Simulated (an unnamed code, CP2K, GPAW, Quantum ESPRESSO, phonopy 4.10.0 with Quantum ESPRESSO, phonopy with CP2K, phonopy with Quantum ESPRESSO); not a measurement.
**Ca3Bi (Fm-3m): zone-centre modes from displaced atoms**

Is this structure of Ca3Bi (Fm-3m) stable at the zone centre?

Method: DFT LDA, scalar-relativistic, plane waves, JTH PAW pseudopotentials (first level), in Quantum ESPRESSO 7.5.

The structure was built from a prototype and need not be the compound's stable phase.

## Step 1: The structure

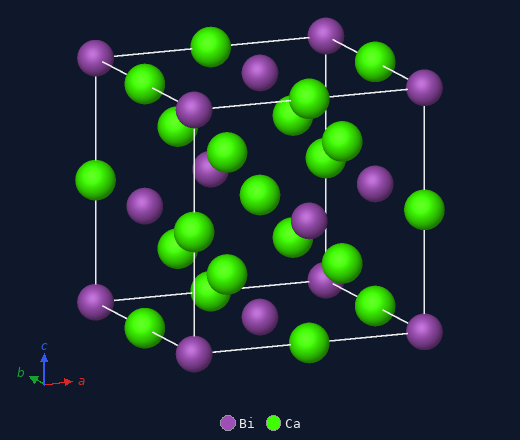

Start, viewed slightly off an axis; bismuth purple, calcium green. This picture shows the conventional cell, with its axes. Some periodic images of atoms are drawn too.

## Step 2: A probe with smearing

A cheap run with smearing and empty bands tells whether the crystal has a gap, which sets the smearing width and the k meshes later on.

This step: DFT LDA, scalar-relativistic, plane waves, PAW; PAW set soft_1 (unnamed code).

input.yaml reads:

```yaml
crystal:
  lattice:
    - [-4.22390002, 0.0, 4.22390002]
    - [0.0, 4.22390002, 4.22390002]
    - [-4.22390002, 4.22390002, 0.0]
  atoms:
    - { symbol: Bi, position: [0.0, 0.0, 0.0] }
    - { symbol: Ca, position: [0.5, 0.5, 0.5] }
    - { symbol: Ca, position: [0.75, 0.75, 0.75] }
    - { symbol: Ca, position: [0.25, 0.25, 0.25] }
kpoints:
  mp_grid: { grid: [4, 4, 4] }
hamiltonian:
  xc: lda
  pseudopotentials: { kind: paw, paw: { folder: soft_1 }, xc_functional: pbe }
scf:
  occupations: { method: gaussian, width: 0.1 }
output:
  forces: true
  stress: true
  eigenvalues: true
```

Started as:

```bash
$ dft run input.yaml --threads 4 --pin off --max-ram 9216MiB --backend cpu --events-out ev --progress --plain --runs-dir out
```

Numbers of over 12 decimals in the logs are rounded to 6 here.

Log:

```text
Engine: dft, aarch64-unknown-linux-gnu
Pseudopotentials: kind: paw
Pseudopotential: Bi, paw, valence charge 15, recommended cutoff 420 eV (normal), soft_1/Bi.paw
Pseudopotential: Ca, paw, valence charge 10, recommended cutoff 420 eV (normal), soft_1/Ca.paw
Functional definition: SPW92
  exchange = slater_x
  correlation = pw_c
Crystal: 4 atoms, lattice volume = 150.720 Å³
Basis set: ecut = 420 eV, 2891 PW (Γ)
Bands: 27, of which v1, the nominal top of the filled ones, is band 23 counted from 1 (22 counted from 0)
Symmetry: 48 space group operations
Space group: Fm-3m (ITA 225), of the structure as read, at distance tolerance 5.3e-5 Å
k-points: 8 of 64
Non-local potential: Bi, projectors of the file, l = 0: 2, l = 1: 2, l = 2: 2, l = 3: 1
Non-local potential: Ca, projectors of the file, l = 0: 3, l = 1: 2, l = 2: 2
PAW form: soft (Blöchl's): semilocal exchange-correlation on the pseudo side does not see the compensation charge
[...]
Σ components = -17406.772695   (vs F -17406.772695, Δ=0.00e0)
--- Forces (eV/Å), atoms counted from 1 ---
  atom   1  Bi     0.00000000     0.00000000    -0.00000000
  atom   2  Ca    -0.00000000    -0.00000000    -0.00000000
  atom   3  Ca     0.00000000    -0.00000000    -0.00000000
  atom   4  Ca    -0.00000000    -0.00000000     0.00000000
  max |Σ_I F_I| component: 1.85e-17 eV/Å
--- Stress (GPa, compression-positive) ---
       -3.655141      -0.000000      -0.000000
       -0.000000      -3.655141      -0.000000
        0.000000       0.000000      -3.655141
  P = ⅓ Tr σ = -3.6551 GPa (-36.551 kbar)
--- Band table (eV; the first three rows and the last of 8) ---
  k-point 0: bands = [... 19 lower, 4.7314, 4.7314, 4.7314, 6.7310, 6.7310, 7.2173, 7.2173, 7.2173, ... 4 higher]
  k-point 1: bands = [... 19 lower, 4.6623, 4.6623, 5.7186, 6.9066, 6.9066, 7.1561, 7.3048, 7.3048, ... 4 higher]
  k-point 2: bands = [... 19 lower, 4.5997, 4.5997, 5.8545, 6.9581, 7.0959, 7.0959, 7.4418, 7.4418, ... 4 higher]
  k-point 7: bands = [... 19 lower, 3.6710, 4.0986, 5.8769, 7.0569, 7.0569, 7.4313, 7.8805, 7.9256, ... 4 higher]
[key lines of the parts left out:]
SCF converged after 8 iterations
Free energy (F): -17406.772695 eV
Fermi energy:    6.706766 eV
```

It took 0.96 s on 4 threads of Arm Neoverse V1, shared host; peak memory 0.33 GiB; 3.2 s of CPU time.

Numbers from this step:

* pressure: -3.655 GPa
* volume per atom: 37.68 Å³
* gap on the k-mesh: 0 eV

No gap opens on this mesh, so smearing is kept; the start stands at -3.7 GPa.

## Step 3: Relaxing the cell, Quantum ESPRESSO LDA

A level has its own equilibrium cell, which is sought here; levels that aren't relaxed below take the first one's cell. Plane waves with JTH PAW potentials: the basis doesn't move with the atoms and converges with the cutoff.

This step: DFT LDA, scalar-relativistic, plane waves, JTH PAW pseudopotentials (Quantum ESPRESSO 7.5).

relax.py reads:

```python
import os
import numpy as np
from ase.io import read, write
from ase.calculators.espresso import Espresso, EspressoProfile
from ase.constraints import FixSymmetry
from ase.optimize import BFGS
from ase.filters import FrechetCellFilter

def calculator(label):
    return Espresso(profile=EspressoProfile(command='mpirun -n 4 pw.x -nk 4', pseudo_dir=os.path.abspath('pseudo')), directory=label,
                    pseudopotentials={'Bi': 'Bi.upf', 'Ca': 'Ca.upf'}, kpts=(10, 10, 10),
                    input_data=dict(ecutwfc=54.0, ecutrho=270.0, occupations='smearing', smearing='fd', degauss=0.00735, conv_thr=1e-10,
                                    mixing_beta=0.7, electron_maxstep=200, tprnfor=True, tstress=True, disk_io='none'))

atoms = read('POSCAR')
atoms.set_constraint(FixSymmetry(atoms, symprec=1e-3))
atoms.calc = calculator('relax')
opt = BFGS(FrechetCellFilter(atoms), trajectory='relax.traj')
if not opt.run(fmax=0.002, steps=80):
    raise RuntimeError('relaxation not converged')
print('cell', atoms.cell.cellpar().round(4), 'volume per atom', round(atoms.get_volume() / len(atoms), 4))
```

POSCAR reads:

```
Bi Ca
 1.0000000000000000
    -4.2239000200000003    0.0000000000000000    4.2239000200000003
     0.0000000000000000    4.2239000200000003    4.2239000200000003
    -4.2239000200000003    4.2239000200000003    0.0000000000000000
 Bi  Ca 
   1   3
Direct
 -0.0000000000000000  0.0000000000000000 -0.0000000000000000
  0.5000000000000000  0.5000000000000000  0.5000000000000000
  0.7500000000000000  0.7500000000000000  0.7500000000000000
  0.2500000000000000  0.2500000000000000  0.2500000000000000
```

Started as:

```bash
$ python relax.py
```

Log:

```text
[clock times left out]
Step          Energy          fmax
BFGS:    0   -17336.862369        0.874315
BFGS:    1   -17336.893184        0.837544
BFGS:    2   -17337.192642        0.210568
BFGS:    3   -17337.204799        0.027686
BFGS:    4   -17337.205890        0.000056
cell [ 5.581  5.581  5.581 60.    60.    60.   ] volume per atom 30.73
```

Step by step:

```
step  energy less that of the first step (eV)  volume (Å³)
   1                                   0.0000       150.72
   2                                  -0.0308       149.31
   3                                  -0.3303       128.52
   4                                  -0.3424       122.20
   5                                  -0.3435       122.92
```

```
conventional cell, symmetrised  before  after   change
                         a (Å)   8.448  7.893   -6.6 %
                         b (Å)   8.448  7.893   -6.6 %
                         c (Å)   8.448  7.893   -6.6 %
              volume (Å³/atom)   37.68  30.73  -18.4 %
```

Final coordinates:

```cif
data_structure
_symmetry_space_group_name_H-M 'P 1'
_symmetry_Int_Tables_number 1
_cell_length_a 5.5810
_cell_length_b 5.5810
_cell_length_c 5.5810
_cell_angle_alpha 60.000
_cell_angle_beta 60.000
_cell_angle_gamma 60.000
_cell_volume 122.92
loop_
_atom_site_label
_atom_site_type_symbol
_atom_site_fract_x
_atom_site_fract_y
_atom_site_fract_z
_atom_site_occupancy
Bi1 Bi 0.00000 0.00000 0.00000 1
Ca2 Ca 0.50000 0.50000 0.50000 1
Ca3 Ca 0.75000 0.75000 0.75000 1
Ca4 Ca 0.25000 0.25000 0.25000 1
```

Worked out from the results:

```yaml
volume_per_atom: 30.73 Å³
```

The cutoff is raised for this step, since the stress converges more slowly than the forces and a low one would shrink the cell.

## Step 4: Forces on displaced atoms, Quantum ESPRESSO LDA (own cell)

At the zone centre all cells move alike, so single atoms of the unit cell are moved, by 0.02 Å along the few directions that symmetry leaves unlike.

forces.py reads:

```python
import os
import numpy as np
from ase.io import read, write
from ase.calculators.espresso import Espresso, EspressoProfile
from glob import glob

def calculator(label):
    return Espresso(profile=EspressoProfile(command='mpirun -n 4 pw.x -nk 4', pseudo_dir=os.path.abspath('pseudo')), directory=label,
                    pseudopotentials={'Bi': 'Bi.upf', 'Ca': 'Ca.upf'}, kpts=(10, 10, 10),
                    input_data=dict(ecutwfc=40.0, ecutrho=200.0, occupations='smearing', smearing='fd', degauss=0.00735, conv_thr=1e-10,
                                    mixing_beta=0.7, electron_maxstep=200, tprnfor=True, tstress=False, disk_io='none'))

forces = []
for name in sorted(glob('POSCAR-*')):
    atoms = read(name, format='vasp')
    atoms.calc = calculator(name.replace('POSCAR', 'disp'))
    forces.append(atoms.get_forces())
    print(name, 'energy', round(atoms.get_potential_energy(), 6), 'eV  largest force', round(float(abs(forces[-1]).max()), 5), 'eV/A', flush=True)
np.save('forces.npy', np.array(forces))
```

POSCAR reads:

```
Bi Ca
 1.0000000000000000
    -3.9463665999999979    0.0000000000000000    3.9463665999999979
     0.0000000000000000    3.9463665999999979    3.9463665999999984
    -3.9463665999999979    3.9463665999999979    0.0000000000000000
 Bi  Ca 
   1   3
Direct
 -0.0000000000000000  0.0000000000000000  0.0000000000000000
  0.5000000000000000  0.5000000000000000  0.5000000000000000
  0.7500000000000000  0.7500000000000000  0.7500000000000001
  0.2500000000000000  0.2500000000000000  0.2500000000000000
```

displace.py reads:

```python
import phonopy
from phonopy.interface.calculator import read_crystal_structure, write_supercells_with_displacements

cell, info = read_crystal_structure('POSCAR', interface_mode='vasp')
ph = phonopy.Phonopy(cell, supercell_matrix=[1, 1, 1], primitive_matrix='P')
ph.generate_displacements(distance=0.02)
write_supercells_with_displacements('vasp', ph.supercell, ph.supercells_with_displacements)
ph.save('phonopy_disp.yaml')
print(len(ph.supercells_with_displacements), 'displaced supercells of', len(ph.supercell), 'atoms')
```

Started as:

```bash
$ python displace.py
$ python forces.py
```

Log:

```text
POSCAR-001 energy -17337.170763 eV  largest force 0.02745 eV/A
POSCAR-002 energy -17337.170606 eV  largest force 0.03857 eV/A
POSCAR-003 energy -17337.170624 eV  largest force 0.03728 eV/A
```

The largest force components lie between 0.027 and 0.039 eV/Å. The forces are taken at 40 Ry, well under the cutoff of the relaxation, so they carry a larger basis error.

## Step 5: From forces to phonons, Quantum ESPRESSO LDA (own cell)

Forces over shifts give the constants, symmetry fills in the rest, and the drift of the forces is removed so that the acoustic modes vanish at Γ.

phonons.py reads:

```python
import numpy as np
import phonopy

ph = phonopy.load('phonopy_disp.yaml', produce_fc=False, is_nac=False)
f = np.load('forces.npy')
ph.forces = f - f.mean(axis=1, keepdims=True)
ph.produce_force_constants()
ph.symmetrize_force_constants()
ph.run_qpoints([[0, 0, 0]])
print('THz', np.round(ph.qpoints.frequencies[0], 3))
ph.set_irreps([0, 0, 0], degeneracy_tolerance=0.05)
ph.show_irreps()
```

Started as:

```bash
$ python phonons.py
```

Log:

```text
THz [-0.    -0.     0.     2.337  2.337  2.337  4.157  4.157  4.157  5.322
  5.322  5.322]

-------------------------------
  Irreducible representations
-------------------------------
q-point: [0. 0. 0.]
Point group: m-3m
Point group at q-point: m-3m

Original rotation matrices:

     1         2         3         4         5         6
 --------  --------  --------  --------  --------  --------
  1  0  0  -1  0  0   1  1  1  -1 -1 -1   0  1  0   0 -1  0
  0  1  0   0 -1  0   0  0 -1   0  0  1   1  0  0  -1  0  0
  0  0  1   0  0 -1  -1  0  0   1  0  0  -1 -1 -1   1  1  1

     7         8         9        10        11        12
 --------  --------  --------  --------  --------  --------
  0  0 -1   0  0  1   0  0  1   0  0 -1  -1  0  0   1  0  0
  1  1  1  -1 -1 -1  -1 -1 -1   1  1  1   0 -1  0   0  1  0
  0 -1  0   0  1  0   1  0  0  -1  0  0   1  1  1  -1 -1 -1

    13        14        15        16        17        18
 --------  --------  --------  --------  --------  --------
 -1 -1 -1   1  1  1   0 -1  0   0  1  0   0  0  1   0  0 -1
  0  0  1   0  0 -1  -1  0  0   1  0  0   0  1  0   0 -1  0
  0  1  0   0 -1  0   0  0 -1   0  0  1  -1 -1 -1   1  1  1

    19        20        21        22        23        24
 --------  --------  --------  --------  --------  --------
 -1  0  0   1  0  0  -1 -1 -1   1  1  1   0 -1  0   0  1  0
  0  0 -1   0  0  1   1  0  0  -1  0  0   1  1  1  -1 -1 -1
  0 -1  0   0  1  0   0  0  1   0  0 -1  -1  0  0   1  0  0

    25        26        27        28        29        30
 --------  --------  --------  --------  --------  --------
  1  0  0  -1  0  0   1  1  1  -1 -1 -1   0  1  0   0 -1  0
 -1 -1 -1   1  1  1   0 -1  0   0  1  0   0  0  1   0  0 -1
  0  1  0   0 -1  0   0  0 -1   0  0  1   1  0  0  -1  0  0

    31        32        33        34        35        36
 --------  --------  --------  --------  --------  --------
  0  0 -1   0  0  1  -1 -1 -1   1  1  1   0 -1  0   0  1  0
[...]
37        38        39        40        41        42
 --------  --------  --------  --------  --------  --------
[...]
43        44        45        46        47        48
 --------  --------  --------  --------  --------  --------
[...]
Transformation matrix:

-0.500  0.000 -0.500
 0.000  0.500  0.500
 0.500  0.500  0.000

Rotation matrices after transformation matrix:

     E         i        C4        S4       C4^2       sgh
 --------  --------  --------  --------  --------  --------
[...]
C4        S4       C4^2       sgh       C2        sgd
 --------  --------  --------  --------  --------  --------
[...]
C4^2       sgh       C2        sgd       C3        S6
 --------  --------  --------  --------  --------  --------
[...]
C2        sgd       C3        S6        C4        S4
 --------  --------  --------  --------  --------  --------
[...]
C3        S6        C2        sgd       C3        S6
 --------  --------  --------  --------  --------  --------
[...]
C4        S4        C3        S6        C4        S4
 --------  --------  --------  --------  --------  --------
[...]
0  1  0   0 -1  0   0  0  1   0  0 -1   0  0  1   0  0 -1
  1  0  0  -1  0  0   1  0  0  -1  0  0   0 -1  0   0  1  0

    C3        S6        C2        sgd       C3        S6
 --------  --------  --------  --------  --------  --------
  0 -1  0   0  1  0  -1  0  0   1  0  0   0 -1  0   0  1  0
  0  0  1   0  0 -1   0  0  1   0  0 -1   0  0 -1   0  0  1
 -1  0  0   1  0  0   0  1  0   0 -1  0   1  0  0  -1  0  0

    C2        sgd       C3        S6        C4        S4
 --------  --------  --------  --------  --------  --------
 -1  0  0   1  0  0   0  1  0   0 -1  0   1  0  0  -1  0  0
  0  0 -1   0  0  1   0  0 -1   0  0  1   0  0 -1   0  0  1
  0 -1  0   0  1  0  -1  0  0   1  0  0   0  1  0   0 -1  0

Character table:

  1 (  -0.000): T1u
    ( 3,   0.0) ( 3, 180.0) ( 1,   0.0) ( 1, 180.0) ( 1, 180.0) ( 1,   0.0)
    ( 1,   0.0) ( 1, 180.0) ( 1, 180.0) ( 1,   0.0) ( 1, 180.0) ( 1,   0.0)
    ( 1, 180.0) ( 1,   0.0) ( 1, 180.0) ( 1,   0.0) ( 0,   0.0) ( 0,   0.0)
    ( 1, 180.0) ( 1,   0.0) ( 0,   0.0) ( 0,   0.0) ( 1,   0.0) ( 1, 180.0)
    ( 0,   0.0) ( 0,   0.0) ( 1, 180.0) ( 1,   0.0) ( 0,   0.0) ( 0,   0.0)
    ( 1,   0.0) ( 1, 180.0) ( 0,   0.0) ( 0,   0.0) ( 1,   0.0) ( 1, 180.0)
    ( 0,   0.0) ( 0,   0.0) ( 1, 180.0) ( 1,   0.0) ( 0,   0.0) ( 0,   0.0)
    ( 1, 180.0) ( 1,   0.0) ( 0,   0.0) ( 0,   0.0) ( 1,   0.0) ( 1, 180.0)

  4 (   2.337): T1u
    ( 3,   0.0) ( 3, 180.0) ( 1,   0.0) ( 1, 180.0) ( 1, 180.0) ( 1,   0.0)
    ( 1,   0.0) ( 1, 180.0) ( 1, 180.0) ( 1,   0.0) ( 1, 180.0) ( 1,   0.0)
    ( 1, 180.0) ( 1,   0.0) ( 1, 180.0) ( 1,   0.0) ( 0,   0.0) ( 0,   0.0)
    ( 1, 180.0) ( 1,   0.0) ( 0,   0.0) ( 0,   0.0) ( 1,   0.0) ( 1, 180.0)
    ( 0,   0.0) ( 0,   0.0) ( 1, 180.0) ( 1,   0.0) ( 0,   0.0) ( 0,   0.0)
    ( 1,   0.0) ( 1, 180.0) ( 0,   0.0) ( 0,   0.0) ( 1,   0.0) ( 1, 180.0)
    ( 0,   0.0) ( 0,   0.0) ( 1, 180.0) ( 1,   0.0) ( 0,   0.0) ( 0,   0.0)
    ( 1, 180.0) ( 1,   0.0) ( 0,   0.0) ( 0,   0.0) ( 1,   0.0) ( 1, 180.0)

  7 (   4.157): T2g
[...]
10 (   5.322): T1u
    ( 3,   0.0) ( 3, 180.0) ( 1,   0.0) ( 1, 180.0) ( 1, 180.0) ( 1,   0.0)
    ( 1,   0.0) ( 1, 180.0) ( 1, 180.0) ( 1,   0.0) ( 1, 180.0) ( 1,   0.0)
    ( 1, 180.0) ( 1,   0.0) ( 1, 180.0) ( 1,   0.0) ( 0,   0.0) ( 0,   0.0)
    ( 1, 180.0) ( 1,   0.0) ( 0,   0.0) ( 0,   0.0) ( 1,   0.0) ( 1, 180.0)
    ( 0,   0.0) ( 0,   0.0) ( 1, 180.0) ( 1,   0.0) ( 0,   0.0) ( 0,   0.0)
    ( 1,   0.0) ( 1, 180.0) ( 0,   0.0) ( 0,   0.0) ( 1,   0.0) ( 1, 180.0)
    ( 0,   0.0) ( 0,   0.0) ( 1, 180.0) ( 1,   0.0) ( 0,   0.0) ( 0,   0.0)
    ( 1, 180.0) ( 1,   0.0) ( 0,   0.0) ( 0,   0.0) ( 1,   0.0) ( 1, 180.0)
```

Numbers from this step:

```
highest optical zone-centre mode (no LO-TO term) : 177.5 cm⁻¹
lowest optical zone-centre mode                  : 77.94 cm⁻¹
```

No LO-TO term; unit eigenvectors of the mass-weighted matrix. Modes at Γ, with each element's share of the kinetic energy:

```
mode  frequency (cm⁻¹)  symmetry  Bi %  Ca %
   1               0.0       T1u    63    37
   2               0.0       T1u    63    37
   3               0.0       T1u    63    37
   4              77.9       T1u    35    65
   5              77.9       T1u    35    65
   6              77.9       T1u    35    65
   7             138.7       T2g     0   100
   8             138.7       T2g     0   100
   9             138.7       T2g     0   100
  10             177.5       T1u     1    99
  11             177.5       T1u     1    99
  12             177.5       T1u     1    99
```

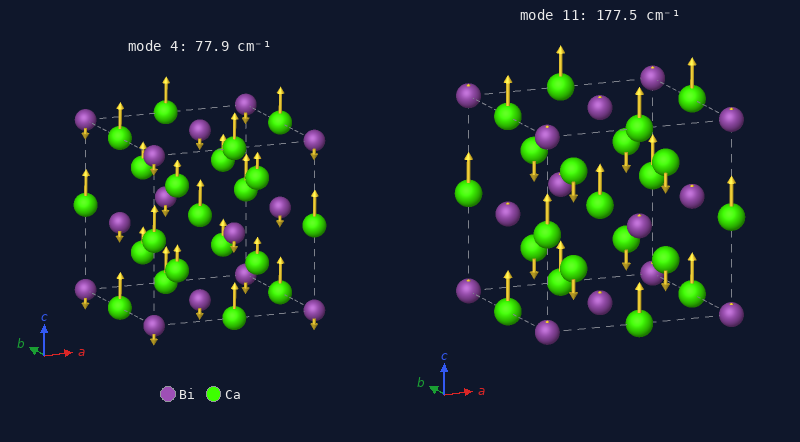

Displacement patterns of modes 4 and 11 at Γ; arrows are exaggerated. Some periodic images of atoms are drawn too.

The lowest optical mode at Γ lies at 78 cm⁻¹.

## Step 6: Forces on displaced atoms, GPAW LDA szp(dzp)

Atomic orbitals (szp(dzp)) on a grid make a smaller and less complete basis than plane waves.

This step: DFT LDA, scalar-relativistic, numerical atomic orbitals (szp(dzp)), GPAW PAW setups (GPAW 26.7.0).

forces.py reads:

```python
import os
import numpy as np
from ase.io import read, write
from gpaw import GPAW, FermiDirac
from glob import glob
from ase.parallel import parprint, world

def calculator(label):
    return GPAW(mode='lcao', basis='szp(dzp)', h=0.14, xc='LDA', kpts={'size': (10, 10, 10), 'gamma': True},
                occupations=FermiDirac(0.1), convergence={'density': 1e-7}, maxiter=200, txt=label + '.txt')

forces = []
for name in sorted(glob('POSCAR-*')):
    atoms = read(name, format='vasp')
    atoms.calc = calculator(name.replace('POSCAR', 'disp'))
    forces.append(atoms.get_forces())
    parprint(name, 'energy', round(atoms.get_potential_energy(), 6), 'eV  largest force', round(float(abs(forces[-1]).max()), 5), 'eV/A', flush=True)
if world.rank == 0:
    np.save('forces.npy', np.array(forces))
```

POSCAR is that of step 4.

displace.py is that of step 4.

Started as:

```bash
$ python displace.py
$ mpirun -n 4 gpaw python forces.py
```

Log:

```text
POSCAR-001 energy -11.783561 eV  largest force 0.03488 eV/A
```

The run was cut off at its time limit.

The time allotted to this level ran out, so this level gives no phonons.

## Step 7: What came out

```json
{"space group after relaxation": "Fm-3m", "highest optical zone-centre mode (no LO-TO term) (first level)": "177.5 cm⁻¹"}
```

With Quantum ESPRESSO LDA the optical modes of Ca3Bi at the zone centre run from 78 to 178 cm⁻¹, so it is stable at Γ. Run on this crystal but set aside and not shown: CP2K GFN1-xTB (far from the first level; it missed the first level by 228 % in the root mean square). No phonons were obtained from GPAW LDA szp(dzp). These are harmonic frequencies at zero temperature: anharmonic shifts and linewidths and thermal expansion are left out. Spin-orbit coupling is left out, which can matter for the heavy elements here. In a metal the frequencies hang on the k mesh and the smearing, most of all near Kohn anomalies. The runs are without spin polarisation, although the cell has an odd electron count or an open d or f shell, so a magnetic state was not tested. The unnamed code's run uses PAW files made for PBE under another functional. The structure is a hypothetical one, built on a prototype.

[Host names and launcher messages were left out of these logs when they were recorded.]

[Logs are printed without paths, hosts, clocks, repeated set-up lines and the standing remarks that a program may print on its own settings, such as how far it seeks lower states.]

[Hosts, paths, dates, database ids (printed as entryN), source tags and the programs' standing remarks are cut or masked in the printed files.]
